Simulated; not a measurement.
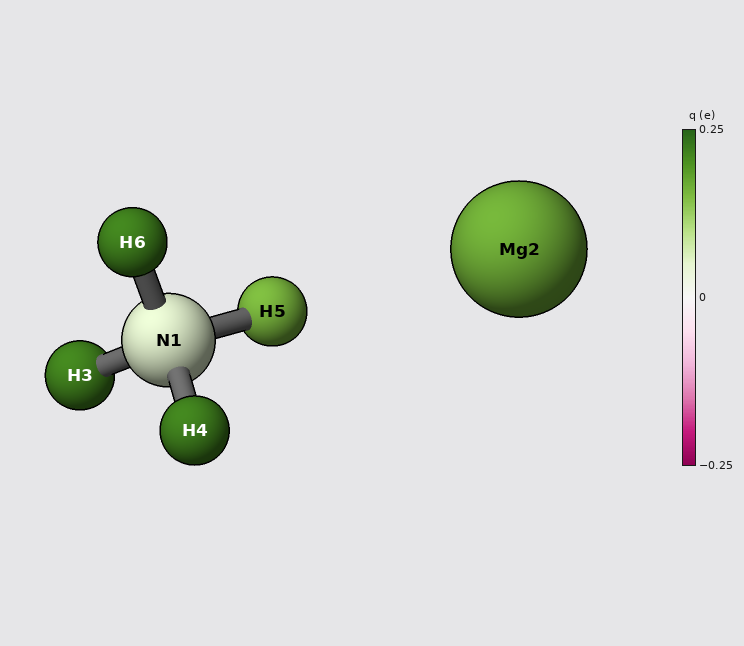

Atoms are coloured by their Mulliken charges. State: charge +1, singlet. The geometry was computed by an optimisation with PBE-D4/def2-SVP. No frequency run is at hand to confirm it as a minimum. Method: RKS PBE-D4/def2-SVP.

Q: Which atom carries the highest charge (most positive or least negative)?

A: H3, H4, H6 (0.21 e).

Q: And the lowest?

A: N1 (0.05 e).

List the Mulliken charges.

| atom | value (e) |
| --- | --- |
| N1 | 0.05 |
| Mg2 | 0.16 |
| H3 | 0.21 |
| H4 | 0.21 |
| H5 | 0.15 |
| H6 | 0.21 |

Mulliken values depend strongly on the basis set and can even reverse the polarity of a bond.

The run behind this (6 atoms in its input) needed 19 s (wall time) on 2 threads of Arm Neoverse V2. The host was shared, and the program was a development build.
